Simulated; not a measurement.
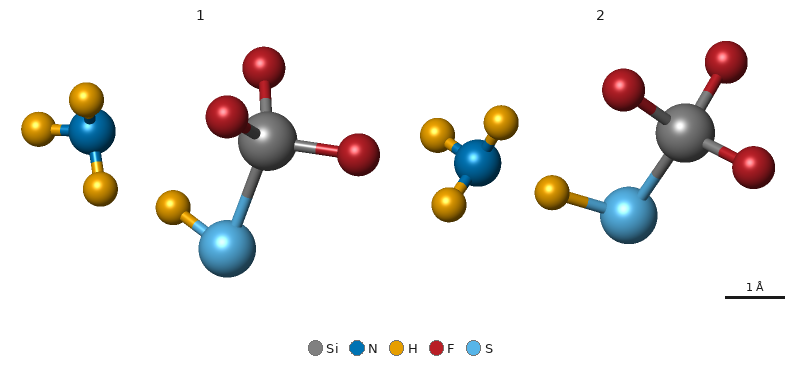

Two geometries of SiNH4SF3, drawn at one scale. One is the start of a relaxation, the other its converged end. A ball-and-stick model, seen from a free direction.

Level of theory: RKS PBE/def2-SVP. Set-up: no spin polarisation; force threshold 0.03 eV/Å; at most 50 steps.

### Which one is relaxed?

Structure 2 is the relaxed one. The run was meant to prepare an end point of a later path (reaction) calculation, from a guessed geometry; whether the relaxed structure still is that end point isn't judged here. An F atom moves most after the best rigid fit: 1.07 Å. By element the largest moves are F 1.07 Å, H 0.98 Å, S 0.78 Å, N 0.60 Å, Si 0.40 Å. Some distances before and after: H–N 2.383 → 1.559 Å, H–S 1.363 → 1.497 Å, S–Si 2.148 → 2.074 Å, F–Si 1.623 → 1.644 Å. Among the angles between lasting bonds that change: F–Si–S 106.3° → 114.9°, F–Si–S 115.2° → 110.7°, F–Si–F 109.2° → 104.8°. Among other motions, groups turn about S–Si by about 85°. After 19 geometry steps the energy has fallen by 0.422 eV. The largest force component goes from 0.57 to 0.0089 eV/Å. Cost: 26 s on 4 threads of Arm Neoverse V1 (shared host), peak memory 0.16 GiB.
